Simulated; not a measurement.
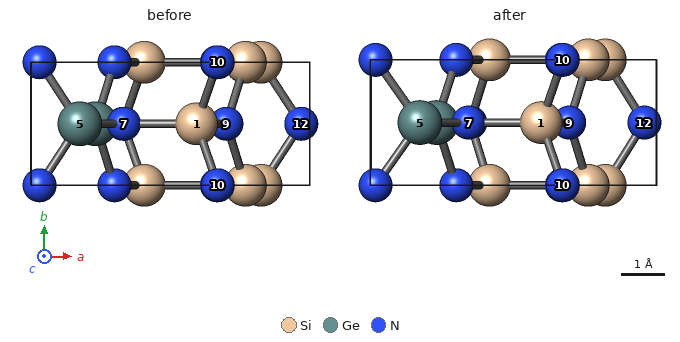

The structure of solid Si2GeN4 (built on the beta-nitride host type) before (left) and after (right) a relaxation, at one scale.

A ball-and-stick model of the cell of the calculation, seen along the c axis.

Level of theory: DFT, PBE, plane waves, PAW. (plane-wave cutoff 420 eV; k-point mesh 4 × 8 × 4; occupations fermi dirac; smearing width 0.02 eV; no spin polarisation; cell and atoms relaxed; force threshold 0.005 eV/Å)

### What changed between the two?

The atom that moves furthest relative to the cell is an N atom (0.12 Å along [3 0 2]). Largest moves by element: N 0.12 Å, Si 0.07 Å, Ge 0.04 Å. The volume changes by +6.0 %, with a 7.667 → 7.843 Å (+2.3 %), b 2.929 → 2.986 Å (+2.0 %), c 7.667 → 7.789 Å (+1.6 %). Some distances before and after: Ge–N 1.749 → 1.867 Å, Ge–N 1.743 → 1.845 Å, Ge–N 1.750 → 1.830 Å, N–Si 1.750 → 1.774 Å. Bond angles that change, for instance: N–Ge–N 106.8° → 101.3°, Ge–N–Ge 113.6° → 109.4°, N–Ge–N 113.6° → 109.4°. The space group stays Pm (No. 6). Over 7 accepted moves (9 points after the start) the energy falls by 75.8 meV per atom. Largest force component: 3.2 eV/Å at the start, 0.0038 eV/Å at the end. The pressure goes from 16.06 to 0.00 GPa. The SCF was repeated twice at an unchanged geometry on a basis and grid sized afresh for the cell, which shifted the energy by 2.4 meV per atom at most. The run took 8 s on 1 × NVIDIA H100 80GB HBM3 with 2 threads of AMD EPYC 7R13 Processor (Zen 3), with other jobs on the host, peak memory 1.3 GiB.
